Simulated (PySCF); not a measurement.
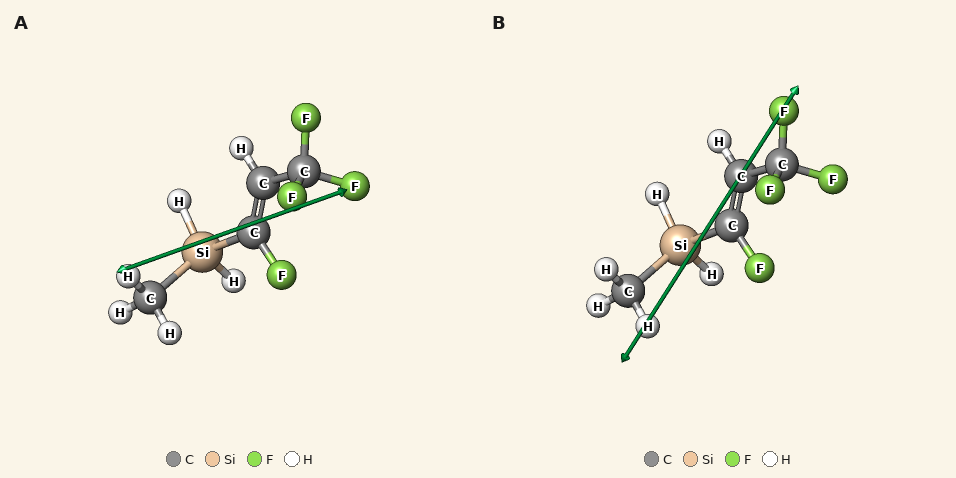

The double arrows show the directions of two transition dipoles from the ground state (lengths mean nothing). The geometry was computed by an optimisation with GFN2-xTB. No frequency run is at hand to confirm it as a minimum. Level of theory: TDDFT CAM-B3LYP/def2-SVPD, vertical, gas phase, core orbitals frozen in the response (PySCF 2.14.0).

One belongs to singlet state 1 and one to singlet state 5. Which is which?

Answer. A: state 5, 8.32 eV (149 nm), oscillator strength 0.019, mainly HOMO−2 → LUMO (weight 0.56).
B: state 1, 6.93 eV (179 nm), oscillator strength 0.50, mainly HOMO → LUMO (weight 0.95).

The geometry is semi-empirical. Around Si such bond lengths and angles can be off by a tenth of an ångström or more and by several degrees, and values that hang on the shape move with them.

The TDDFT CAM-B3LYP/def2-SVPD run behind this (15 atoms in its input) took 1.7 min on one thread of Arm Neoverse V1, with a peak memory of 1.1 GiB. The host was shared with other jobs, which can slow a run.
